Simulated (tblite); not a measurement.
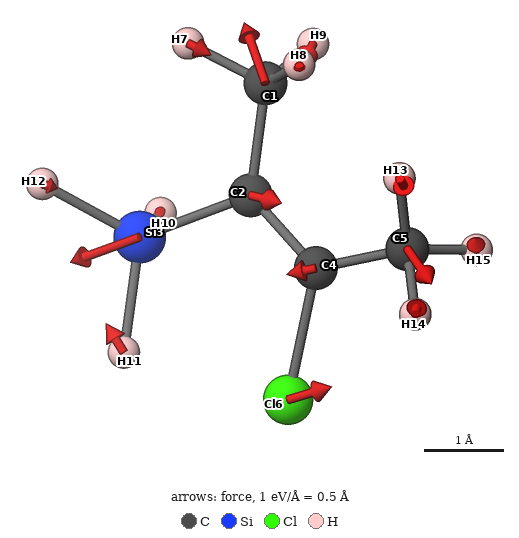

Starting geometry of C₄H₉ClSi with the computed forces as red arrows. Style: ball-and-stick. Shown at a tilt.

Computed with GFN2-xTB geometry optimisation, gas phase (tblite). 

Is this structure relaxed? If not, where do the atoms go?

It isn't relaxed: the largest force vector, on Si3, is 2.26 eV/Å. The final displacements have little in common with the starting forces (cosine between the two patterns 0.17). Over 85 geometry steps the energy falls by 0.488 eV. H11 moves most after the best rigid fit: 0.93 Å. By element the largest moves are H 0.93 Å, Cl 0.39 Å, C 0.23 Å, Si 0.09 Å. Some distances before and after: Si3–Cl6 2.998 → 3.072 Å, C2–Si3 1.827 → 1.892 Å, C1–H9 1.128 → 1.089 Å, C4–Cl6 1.777 → 1.742 Å. Bond angles that change, for instance: C2–C1–H8 117.0° → 110.8°, H13–C5–H15 114.8° → 109.0°, H10–Si3–H11 105.1° → 110.7°. Among other motions, groups turn about C2–Si3 by about 45°, C1–C2 by about 35°. Cost: 0.43 s on 1 thread of Arm Neoverse V2, with other jobs on the host.
